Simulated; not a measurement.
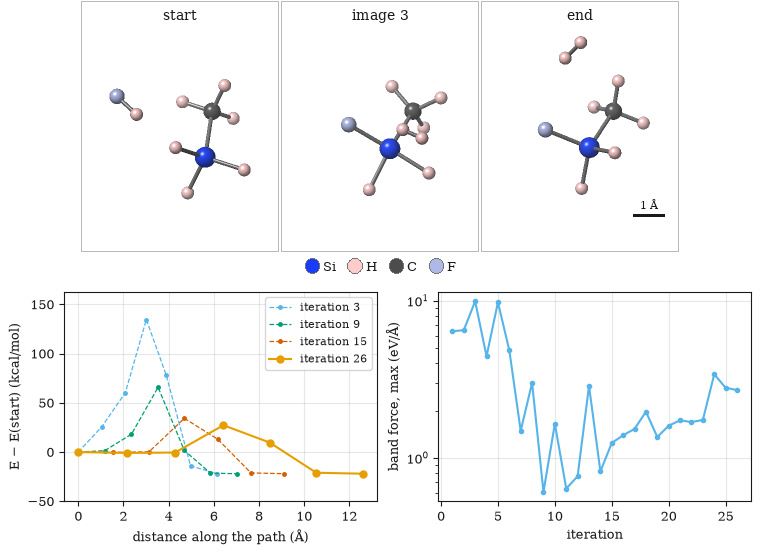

A search for the minimum-energy path of CH7FSi by the nudged elastic band. Images are numbered from 0 (start) to 6 (end). The plot follows the band through its iterations. A ball-and-stick model, seen at a tilt.

These are results of RKS PBE0-D4/def2-SVP, not measurements.

Input file:
```yaml
crystal:
  periodic: [false, false, false]
  atoms:
    - {symbol: Si, position_ang: [-0.367505, -0.925852, -0.292843]}
    - {symbol: H, position_ang: [1.082392, -1.187617, -0.004968]}
    - {symbol: H, position_ang: [-0.654385, -1.594261, -1.587983]}
    - {symbol: H, position_ang: [-1.144784, -1.588668, 0.784860]}
    - {symbol: C, position_ang: [-0.689351, 0.909049, -0.361238]}
    - {symbol: H, position_ang: [1.875219, -0.075446, 1.011193]}
    - {symbol: F, position_ang: [2.165816, 0.598637, 1.579153]}
    - {symbol: H, position_ang: [-0.420730, 1.382867, 0.585008]}
    - {symbol: H, position_ang: [-1.745409, 1.105050, -0.559252]}
    - {symbol: H, position_ang: [-0.101164, 1.376241, -1.153932]}
basis:
  gaussian: {orbitals: def2-SVP}
hamiltonian: {xc: pbe0, dispersion: d4}
neb:
  images: 5
  climbing: true
  max_iterations: 30
  initial_path: idpp
  final_atoms:
    - {symbol: Si, position_ang: [-0.690257, -0.607543, 0.606779]}
    - {symbol: H, position_ang: [-0.708988, -1.762212, -0.326220]}
    - {symbol: H, position_ang: [2.824577, -0.590774, -1.113463]}
    - {symbol: H, position_ang: [-1.826686, -0.711670, 1.556897]}
    - {symbol: C, position_ang: [-0.708461, 1.006125, -0.303907]}
    - {symbol: H, position_ang: [2.604283, -0.641250, -0.401552]}
    - {symbol: F, position_ang: [0.659435, -0.714959, 1.470240]}
    - {symbol: H, position_ang: [-0.673527, 1.848995, 0.390025]}
    - {symbol: H, position_ang: [-1.624100, 1.091596, -0.896015]}
    - {symbol: H, position_ang: [0.143824, 1.081693, -0.982785]}
```

Launched with:
```bash
dft run in.yaml --threads 2 --pin off --events-out ev --progress --plain --max-ram 4352MiB
```

Judge this run.

The result isn't final. The run hit its time limit after 26 iterations, unconverged. The largest component of the band force went from 6.4 to 2.7 eV/Å. The barrier read from it is provisional: over the last two iterations the highest image moved from 40.5 kcal/mol to 27.3 kcal/mol. The largest force component is 0.28 eV/Å at the start and 0.91 eV/Å at the end; an end with forces this large is no minimum, and the barrier measured from it can be far off. The settings are unsound (end atoms swapped), so the numbers of this run aren't to be trusted. The first iteration put the highest image at 207.5 kcal/mol. The highest point, image 3, lies 27.3 kcal/mol above the start and 49.2 kcal/mol above the end; the end is at −22.0 kcal/mol relative to the start.

The run behind this (10 atoms in its input) was stopped at its time limit after 2.5 min of wall time on 2 threads of Arm Neoverse V2. The host was shared, so the time is rough. The program was a development build.
